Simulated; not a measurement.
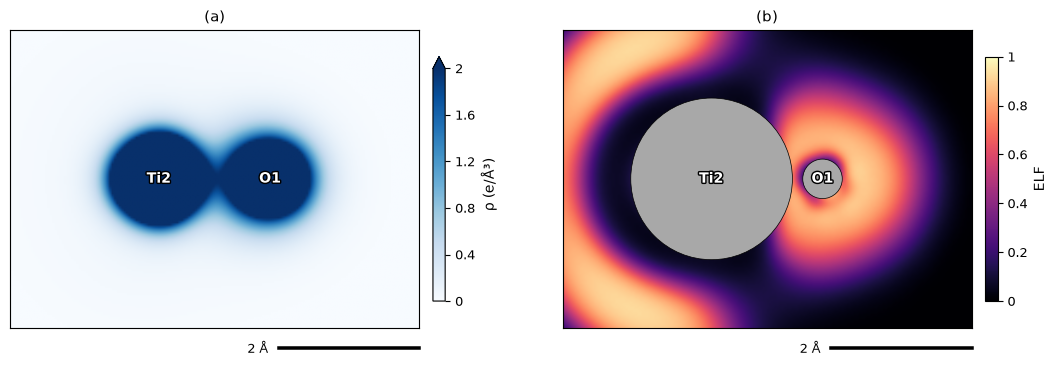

The picture shows: TiO. (a) electron density; (b) ELF on a plane that holds the molecular axis. Grey discs cover the atomic cores in the ELF map.

Geometry: PBE0-D4/def2-TZVP.

All numbers below come from RKS PBE0-D4/def2-TZVPP.

> What do the fields say about this system?

- The section cuts through O and Ti sites.
- Ti–O (1.58 Å): ρ at the midpoint is about 2.1 e/Å³; the ELF peaks at about 0.80 in the valence shell of O, 0.5 Å from its nucleus, and drops to about 0.40 between the two atoms.

Time and hardware: the PBE0-D4/def2-TZVPP single point behind this (2 atoms in its input) took 1 s on 2 threads of AMD EPYC 7R13. The host was shared with other jobs. The program was a development build.
